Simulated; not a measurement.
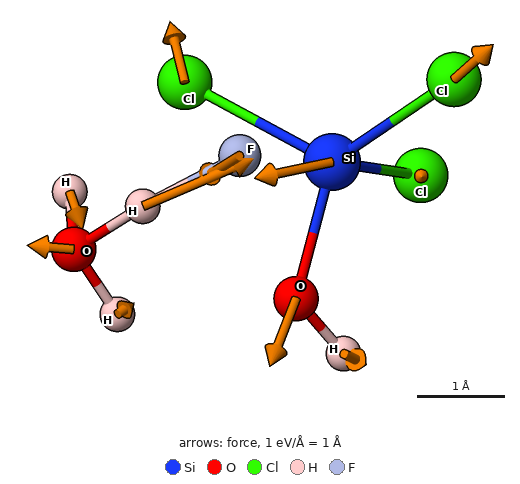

Starting geometry of SiH4O2Cl3F with the computed forces as orange arrows. Style: ball-and-stick. Shown at a tilt.

The reaction that was planned forms Si1–F7, H6–O9, O2–H8 and breaks Si1–O2, H6–F7, H8–O9 (atoms numbered from 1 in input order).

All numbers below come from an electronic-structure code, RKS PBE0-D4/def2-SVP.

Input file:
```yaml
crystal:
  periodic: [false, false, false]
  atoms:
    - {symbol: Si, position_ang: [-0.719900, 0.871900, -0.390900]}
    - {symbol: O, position_ang: [0.417300, -0.035100, -1.173000]}
    - {symbol: Cl, position_ang: [-2.263700, 0.746300, -1.838100]}
    - {symbol: Cl, position_ang: [-0.673900, 2.871100, -0.173900]}
    - {symbol: Cl, position_ang: [-1.601300, -0.437800, 0.988500]}
    - {symbol: H, position_ang: [1.177800, -0.327700, 1.187700]}
    - {symbol: F, position_ang: [0.817900, 0.896500, 0.995600]}
    - {symbol: H, position_ang: [1.207100, -1.526000, 0.126900]}
    - {symbol: O, position_ang: [1.131300, -1.437700, 1.096500]}
    - {symbol: H, position_ang: [0.345300, -0.082200, -2.124400]}
    - {symbol: H, position_ang: [0.162100, -1.539200, 1.305000]}
basis:
  gaussian: {orbitals: def2-SVP}
hamiltonian: {xc: pbe0, dispersion: d4}
relax: {f_tol: 0.04, max_steps: 150, escape_saddle: false, constraints: [{distance: [0, 6]}, {distance: [5, 8]}, {distance: [1, 7]}, {distance: [0, 1]}, {distance: [5, 6]}, {distance: [7, 8]}]}
```

Run as
```bash
dft run in.yaml --threads 5 --pin off --events-out ev --progress --plain --max-ram 66560MiB --backend cpu
```

Q: What follows when this structure is relaxed?

A: It isn't relaxed: the largest force vector, on H6, is 1.41 eV/Å. The final displacements have little in common with the starting forces (cosine between the two patterns 0.28). The largest move after the best rigid fit is that of H10, 0.22 Å. By element the largest moves are H 0.22 Å, Cl 0.15 Å, O 0.06 Å, F 0.06 Å, Si 0.03 Å. Near-neighbour distances that change, for instance: Si1–Cl4 2.011 → 2.048 Å, Si1–Cl5 2.096 → 2.113 Å, O9–H11 0.997 → 0.983 Å, O2–H10 0.955 → 0.967 Å. Bond angles that change, for instance: Si1–O2–H10 116.5° → 109.5°, O2–Si1–Cl5 105.0° → 111.6°, Cl4–Si1–Cl5 124.0° → 118.5°. The energy falls by 0.141 eV in 5 geometry steps. Largest force component left free by the constraints: 0.72 eV/Å at the start, 0.028 eV/Å at the end.

The PBE0-D4/def2-SVP run behind this (11 atoms in its input) took 29 s on 5 threads of AMD EPYC 7R13. The host was shared, and the program was a development build.
